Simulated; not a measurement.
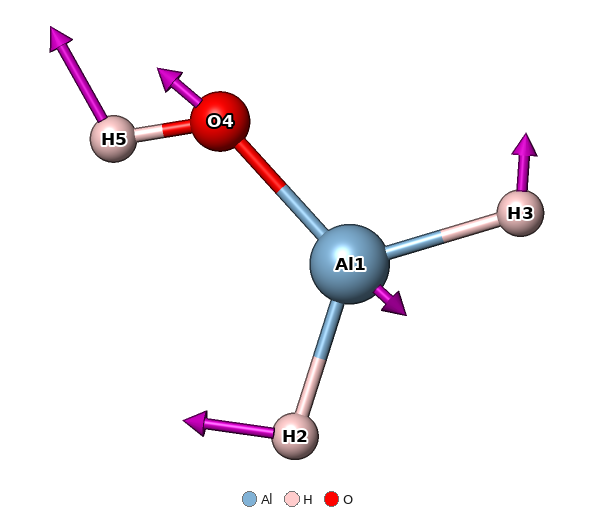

The arrows show one normal mode. Harmonic vibrations computed with RKS PBE0-D4/def2-TZVP at a stationary point of the same level.

Q: At what wavenumber does it lie?

A: 865 cm⁻¹; it is mode 6 of 9 counted from the lowest.

The PBE0-D4/def2-TZVP vibrational analysis behind this (5 atoms in its input) took 22 s of wall time on 4 threads of Intel Xeon at 2.5 GHz. The host was shared with other jobs. The program was a development build.
